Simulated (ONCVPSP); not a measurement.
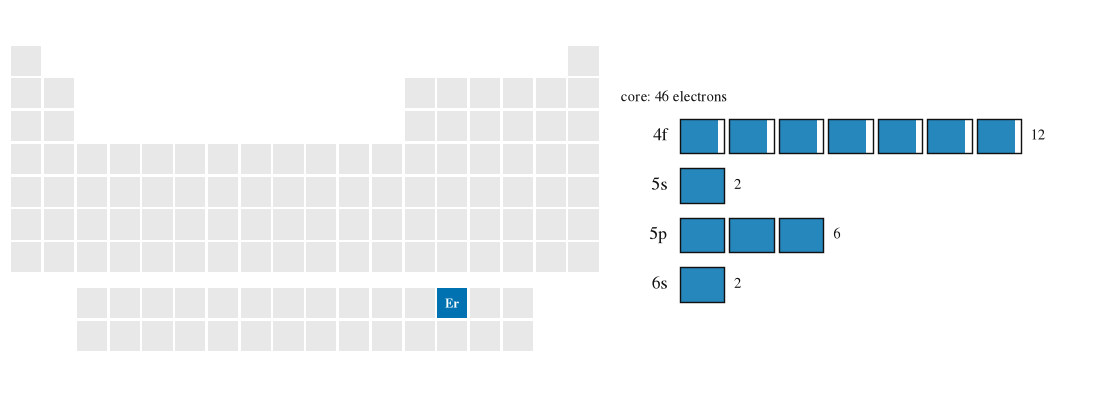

Left, the place of erbium in the periodic table; right, the valence shells of the reference configuration: a box for each of the 2l + 1 orbitals, shaded by the share of the shell that is filled, with the electron count at the right.

# Pseudopotential generation for Er

Erbium (Er, Z = 68), core [Kr] 4d10, reference valence 4f12 5s2 5p6 6s2, valence charge 22. Level asked for: ONCV potential, PBE, scalar-relativistic, made with ONCVPSP 4.0.1.

## Input file
```
# ATOM AND REFERENCE CONFIGURATION
# atsym  z   nc   nv     iexc    psfile
  Er 68.00    9    4        4      upf
#
#   n    l    f
    1    0    2.00
    2    0    2.00
    2    1    6.00
    3    0    2.00
    3    1    6.00
    3    2   10.00
    4    0    2.00
    4    1    6.00
    4    2   10.00
    4    3   12.00
    5    0    2.00
    5    1    6.00
    6    0    2.00
#
# PSEUDOPOTENTIAL AND OPTIMIZATION
# lmax
    3
#
#   l,   rc,      ep,       ncon, nbas, qcut
    0    1.80    0.00    4    8    8.60
    1    1.45    0.00    4    7    5.50
    2    1.65    0.04    5   10    6.00
    3    0.90    0.00    5   10   17.70
#
# LOCAL POTENTIAL
# lloc, lpopt,  rc(5),   dvloc0
    3    5    0.90    0.00
#
# VANDERBILT-KLEINMAN-BYLANDER PROJECTORs
# l, nproj, debl
    0    2    1.80
    1    2    2.40
    2    2    2.80
    3    0    0.60
#
# MODEL CORE CHARGE
# icmod, fcfact, rcfact
    1    0.65    0.00
#
# LOG DERIVATIVE ANALYSIS
# epsh1, epsh2, depsh
   -3.00    5.00    0.02
#
# OUTPUT GRID
# rlmax, drl
    6.00    0.01
#
# TEST CONFIGURATIONS
# ncnf
    4
# nvcnf
#   n    l    f
    4
    4    3   12.00
    5    0    2.00
    5    1    6.00
    6    0    1.00
#
    4
    4    3   12.00
    5    0    2.00
    5    1    6.00
    6    0    0.00
#
    4
    4    3   11.00
    5    0    2.00
    5    1    6.00
    6    0    0.00
#
    5
    4    3   12.00
    5    0    2.00
    5    1    6.00
    6    0    0.00
    5    2    1.00
#
```

Hardware: 1 CPU thread, shared host.

Run as:
```bash
oncvpsp.x < Er.dat > Er.out
```

## Log (extracts)
```
ONCVPSP  (Optimized Norm-Conservinng Vanderbilt PSeudopotential)
scalar-relativistic version 4.0.1

#   n    l    f        energy (Ha)
    1    0    2.00    -2.1085700E+03
    2    0    2.00    -3.5422781E+02
    2    1    6.00    -3.1327089E+02
    3    0    2.00    -7.9368619E+01
    3    1    6.00    -6.6912222E+01
    3    2   10.00    -5.1332466E+01
    4    0    2.00    -1.5655450E+01
    4    1    6.00    -1.1559801E+01
    4    2   10.00    -6.0764935E+00
    4    3   12.00    -1.1525825E-01
    5    0    2.00    -1.9058635E+00
    5    1    6.00    -9.6958197E-01
    6    0    2.00    -1.4079523E-01

Reference configufation results
  iterations    36
  all-electron total energy (Ha)   -1.30863697D+04

Begin loop to  construct optimized pseudo wave functions
and semi-local pseudopoentials for all angular momenta

Calculating optimized projector #   1

 for l=   0

    Fraction of norm inside rc  0.898421
    Optimizing pswf for qcut=   8.59 a_B^-1,  ecut=  36.93 Ha
    Residual kinetic energy error=  2.37D-08 Ha
 ERROR pspot:  first pseudo wave function has node,          program will stop
 ERROR pspot: try changing psp parameters for this l
```

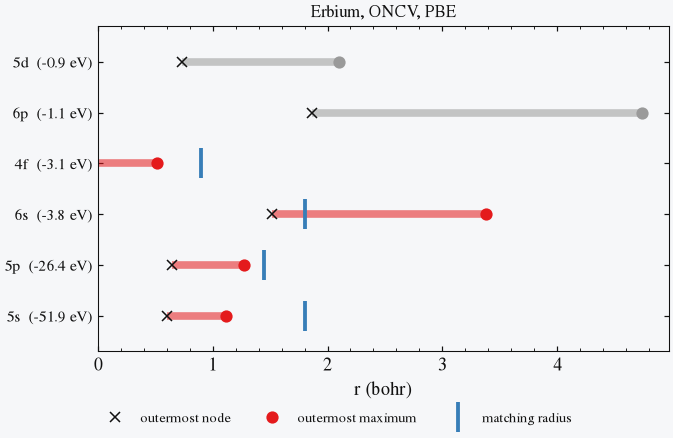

Outer shells of the all-electron reference atom: each bar runs from the outermost node (or the nucleus) to the outermost maximum of u(r); the tick is the radius chosen for the pseudo-wave. Shells without a tick have no pseudo-wave of their own. Levels, nodes and maxima are from ld1.x, scalar-relativistic.

- Radii against the shells: 5s: 1.80 bohr, outside the maximum; 5p: 1.45 bohr, outside the maximum; 6s: 1.80 bohr, between node and maximum; 4f: 0.90 bohr, outside the maximum.

## What the run reported

| quantity | value |
| --- | --- |
| outcome | ended with an error |

## Diagnosis

The generator stopped with the message “ERROR pspot: first pseudo wave function has node, program will stop”. In words: the optimised pseudo-wave of the first projector has a node, so the radial equation cannot be inverted for a potential. It was at work on the s channel when it stopped.

The ONCVPSP run behind this lasted 0.29 s of wall time on one thread (processor not recorded).
